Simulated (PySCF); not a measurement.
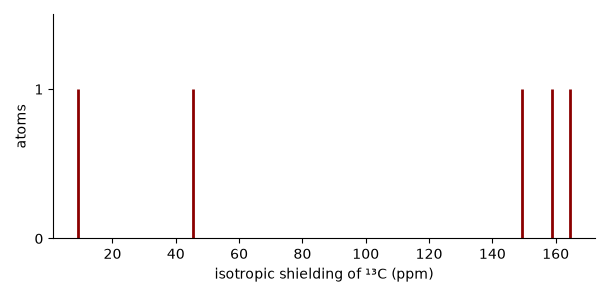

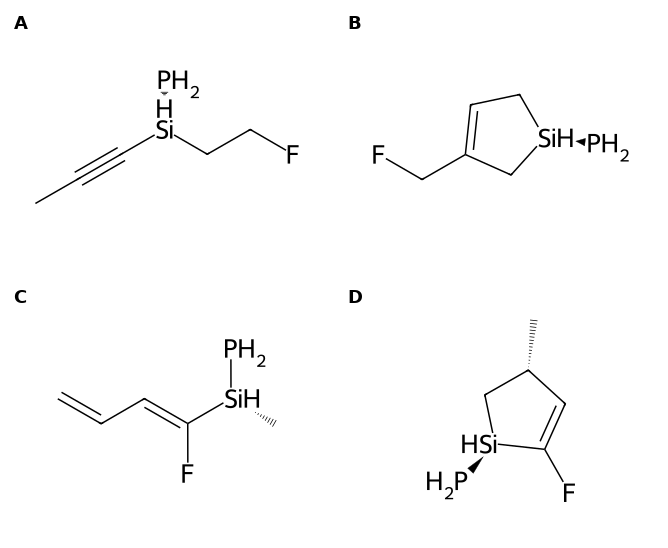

The sticks are computed shieldings of one of the molecules, for one fixed geometry (GFN2-xTB) with near-equal lines merged to their mean. Low shielding means a high chemical shift. Method: GIAO PBE0/pcSseg-1 NMR shielding, non-relativistic, gas phase (PySCF 2.14.0).

Question: Match the spectrum to a structure.

Answer: D, `C[C@@H]1C=C(F)[Si@@H](P)C1`. Its 5 C atoms give lines at 9.0, 45.6, 149.3, 158.8, 164.5 ppm.

The geometry is semi-empirical. Around P, Si such bond lengths and angles can be off by a tenth of an ångström or more and by several degrees, and values that hang on the shape move with them.

Run times: 4 timed runs behind this (PBE0/pcSseg-1 NMR shielding; inputs of 18 atoms) needed 39 to 50 s of wall time each, on one thread of Arm Neoverse V1. The hosts were shared, so the times are rough.
